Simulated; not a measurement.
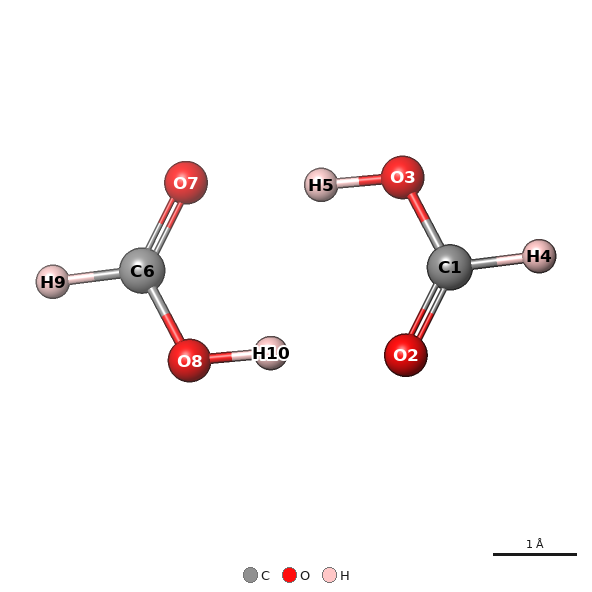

Simulated data, not a measurement (program: the program).

Orthographic view. Depth is shown by fading: the farther an atom, the more it takes the colour of the background. Geometry: a fixed input geometry, not necessarily a minimum.

List the bonded neighbours of every atom.

C1: O2, O3, H4
O2: C1
O3: C1, H5
H4: C1
H5: O3
C6: O7, O8, H9
O7: C6
O8: C6, H10
H9: C6
H10: O8
